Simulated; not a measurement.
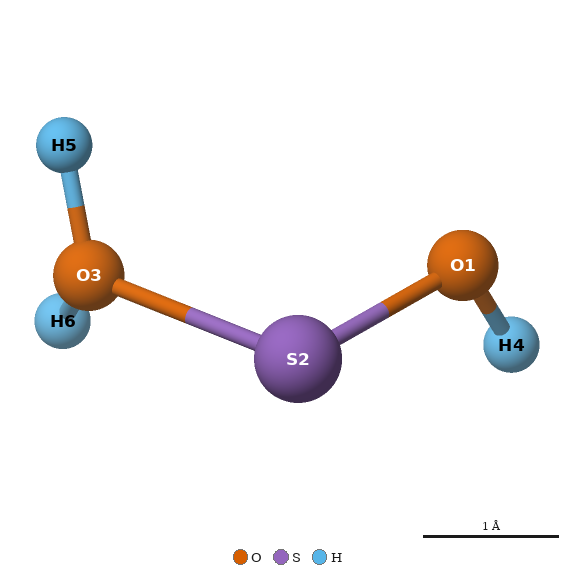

The view is orthographic, and the bar gives the scale. Charge +1, singlet. The computed structure is the end point of a PBE-D4/def2-SVP optimisation. No frequency run is at hand to confirm it as a minimum.

Give an XYZ file in the frame of the picture: x to the right, y up, z towards the viewer, origin at the mean of the atomic positions.

```xyz
6
H3O2S
O    1.60   0.15   0.19
S    0.37  -0.55   0.97
O   -1.19   0.07   0.06
H    1.96  -0.44  -0.52
H   -1.37   1.04   0.13
H   -1.38  -0.27  -0.84
```

The calculation behind this (6 atoms in its input) took 10 s of wall time on 2 threads of Arm Neoverse V2. The host was shared, and the program was a development build.
